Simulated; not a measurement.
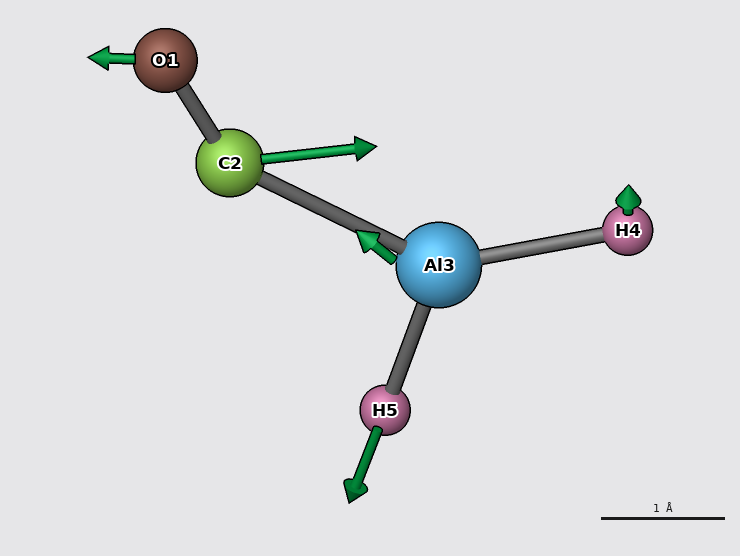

Arrows show the forces on the atoms, 0.4 Å of arrow for 1 eV/Å; forces under a tenth of the largest aren't drawn. The species is neutral and a spin doublet. Level of theory: HSE06 (plane-wave form)-D4/def2-TZVPP.

> On which atom is the force largest, and how large is it?

On C2: 2.40 eV/Å.

> Along which bond is the force strongest?

C2–Al3, now 2.024 Å: the forces pull its atoms together, so a first step downhill shortens it.

List the force components in the frame of the picture (x right, y up, z towards the viewer), in eV/Å.

| atom | Fx | Fy | Fz |
| --- | --- | --- | --- |
| O1 | −1.00 | 0.04 | 0.02 |
| C2 | 2.38 | 0.27 | 0.17 |
| Al3 | −0.80 | 0.64 | 0.29 |
| H4 | 0.02 | 0.58 | 0.49 |
| H5 | −0.60 | −1.53 | −0.97 |

Run time: the run behind this (5 atoms in its input) needed 3.1 s of wall time on 4 threads (processor not recorded). The program was a development build.
